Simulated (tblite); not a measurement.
# Energy and gradient calculation, with input and output: C₂H₇Al (charge −1)

- system: C₂H₇Al, charge −1, multiplicity 2
- method: GFN1-xTB, R-SCC (tblite 0.8.0)

The geometry is that of the parent species in another charge or spin state. The geometry comes from this level: GFN2-xTB.

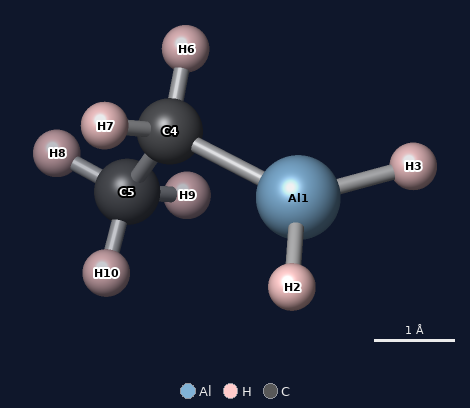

Figure 1. The input geometry (ball-and-stick view, seen at a tilt; atoms are numbered from 1 in the order of the input). Sticks mark near contacts. Bond lengths as drawn: Al–C 2.00 Å, Al–H 1.55 Å, C–C 1.54 Å and C–H 1.09 to 1.10 Å.

Key numbers

```tsv
quantity	value
outcome	converged
total energy	−9.346777 hartree
largest force	3.212 eV/Å
hardware	1 thread of Intel Xeon @ 2.70GHz, 189 GiB of memory available, shared host
peak memory	0.069 GiB
```

The record of the run, not the program, notes: no spin polarisation.

The input (xtb_job.py)
```python
import json
import numpy as np
from ase import Atoms
from ase.units import Bohr
from tblite.ase import TBLite
from ase.units import Debye

mol = Atoms(["Al", "H", "H", "C", "C", "H", "H", "H", "H", "H"], positions=Bohr * np.array([
    [1.429011, 2.657144, 1.112860],
    [4.355271, 2.806508, 1.177658],
    [0.113478, 5.274150, 1.029202],
    [-0.457900, -0.613613, 1.057188],
    [-0.837451, -1.710164, -1.620554],
    [-2.337516, -0.416817, 1.937045],
    [0.521432, -2.058611, 2.198488],
    [-1.856883, -3.500113, -1.558571],
    [-1.907603, -0.402077, -2.797267],
    [0.978141, -2.036388, -2.536050],
]))
start = mol.get_positions()

mol.calc = TBLite(
    method="GFN1-xTB",
    charge=-1,
    multiplicity=2,
    accuracy=0.1,
    verbosity=0,
)
print(f"Potential energy: {mol.get_potential_energy():.6f} eV")
print(f"Dipole: {np.linalg.norm(mol.get_dipole_moment()) / Debye:.4f} D")
print("Charges:", np.round(mol.get_charges(), 4))
print("Forces (eV/angstrom):")
for a, F in zip(mol, mol.get_forces()):
    print(f"{a.symbol:<2} {F[0]:11.6f} {F[1]:11.6f} {F[2]:11.6f}")
json.dump(dict(energy=mol.get_potential_energy(), forces=mol.get_forces().tolist(), dipole=mol.get_dipole_moment().tolist(), charges=mol.get_charges().tolist(),
               symbols=mol.get_chemical_symbols(), start=start.tolist(), final=mol.positions.tolist()), open("results.json", "w"))
```

Launch command:
```bash
python xtb_job.py
```

The program's output
```
Potential energy: -254.338751 eV
Dipole: 7.6349 D
Charges: [-0.1237 -0.2482 -0.2484 -0.2144 -0.0521 -0.0208 -0.0214 -0.0346 -0.0203
 -0.0161]
Forces (eV/angstrom):
Al   -0.166452   -0.229144    0.319117
H     3.164525    0.358922    0.014633
H    -1.249303    2.956021   -0.133673
C    -1.532133   -2.758620   -0.278180
C    -0.140225   -0.165435    0.541805
H    -0.071969   -0.032538    0.043574
H    -0.002486   -0.057841    0.058930
H    -0.138307   -0.259254   -0.132338
H    -0.074257    0.185013   -0.235308
H     0.210606    0.002876   -0.198560
```

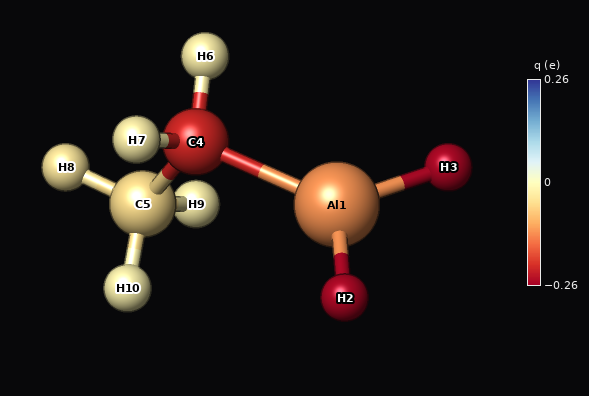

Figure 2. Mulliken charges, as the colour of each atom (ball-and-stick view, seen at a tilt; atoms are numbered from 1 in the order of the input). By element: Al −0.12, H −0.25 to −0.02 and C −0.21 to −0.05 e.

The tblite run behind this (10 atoms in its input) needed 0.22 s on one thread of Intel Xeon at 2.7 GHz. The machine was shared, so the time is rough.
